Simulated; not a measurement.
BCl2F2HSi

The calculation's input:

```
crystal:
  periodic: [false, false, false]
  atoms:
    - symbol: B
      position_ang: [-1.120143, 0.339108, -0.756773]
    - symbol: Cl
      position_ang: [-1.885912, 0.816937, 0.747778]
    - symbol: Cl
      position_ang: [2.085471, 0.938270, -0.410414]
    - symbol: F
      position_ang: [-1.735961, 0.620344, -1.888940]
    - symbol: F
      position_ang: [0.756306, -1.598472, 0.509147]
    - symbol: Si
      position_ang: [0.693378, -0.559571, -0.738158]
    - symbol: H
      position_ang: [1.071281, -1.301017, -1.964409]
basis:
  gaussian: {orbitals: def2-SVPD}
hamiltonian: {xc: pbe0}
output: {forces: true, orbitals: {seedname: orbitals}}
```

Command:

```sh
dft run input.yaml --threads 1 --pin off --max-ram 2610MiB --events-out events.jsonl --progress --plain --runs-dir runs
```

Geometry: B3LYP-D3(BJ)/def2-SVP.

The calculation used isolated molecule in a Gaussian basis; Kohn-Sham density functional theory, functional PBE0.

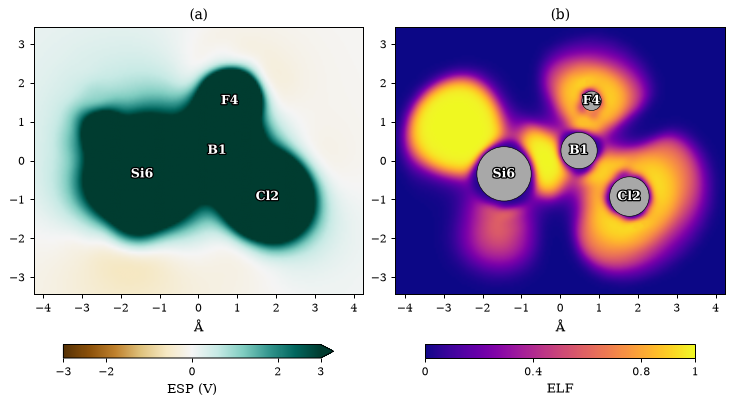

Figure 1. (a) molecular electrostatic potential; (b) electron localisation function on the plane of atoms Cl2, B1 and F4. Grey discs cover the atomic cores in the ELF map.

Interpret the plot.

- The section cuts through B, Cl, F and Si sites.
- B–F (1.32 Å): the ELF peaks at about 0.85 between the atoms, as expected for a shared but strongly polarised pair.
- B–Cl (1.75 Å): the ELF peaks at about 0.90 between the atoms: a polar covalent bond.
- Si–B (2.02 Å): the ELF peaks at about 1 between the atoms; a shared electron pair.
- The ELF also peaks beside Cl2 and F4, away from the bonds: lone-pair regions.
- In this plane, outside the dense part of the molecule, the potential is most negative (−0.6 V) near F5, which lies off the plane.

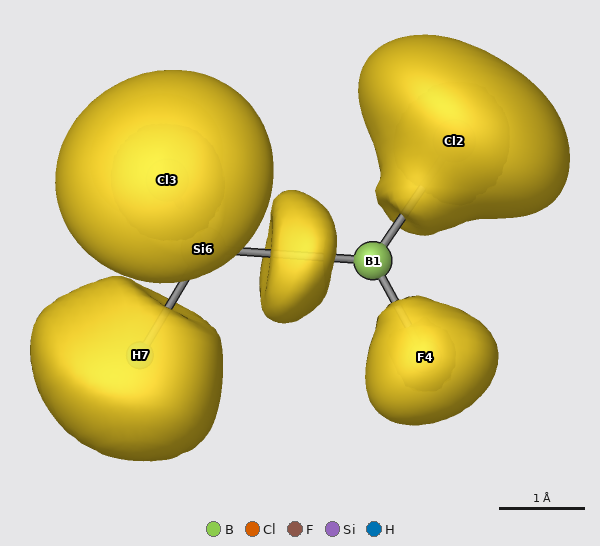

Figure 2. Isosurface of the ELF at 0.75 (yellow), seen across its widest extent. Core shells and regions of very low density are left out.

What do the ELF domains correspond to?

At this value the surface marks out one region between bonded B–Si atoms (shared pairs), one region around a hydrogen nucleus, two regions on Cl in which the atom's valence shell and bonds are merged, one region on F in which the atom's valence shell and bonds are merged and one region wrapped around F (its lone pairs, merged into a ring or cap). Along the contacts the grid gives the following. Si–F (1.62 Å): the ELF peaks at about 0.85 in the valence shell of F, 0.6 Å from its nucleus, and is about 0.45 at the midpoint.

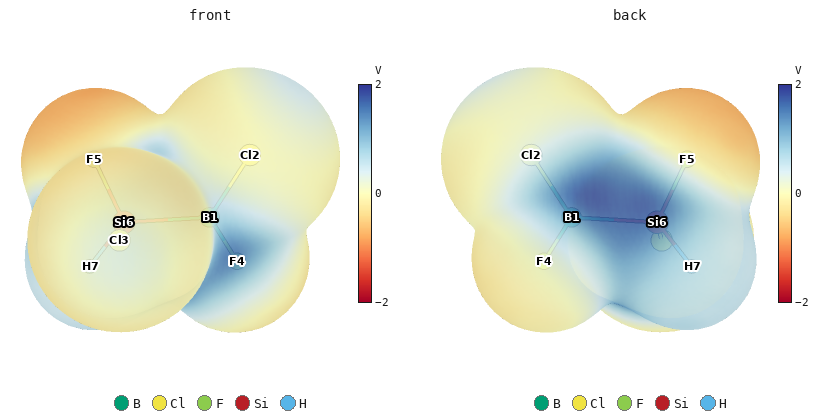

Figure 3. The electrostatic potential painted on the density surface at 0.001 e/bohr³, seen from the front and from behind; the colour scale runs from red (negative) to blue (positive).

Where is the surface potential most negative and most positive?

The most negative region (about −0.8 V) lies over F5, the most positive (about +1.8 V) over B1 and Si6. Cl2 shows a σ-hole: about +0.4 V at the tip opposite its bond, against about 0.0 V on its flanks.

Timing: the run behind this (7 atoms in its input) needed 5.4 s of wall time on one thread of Intel Xeon 6975P-C (Granite Rapids). The host was shared, so the time is rough. The program was a development build.
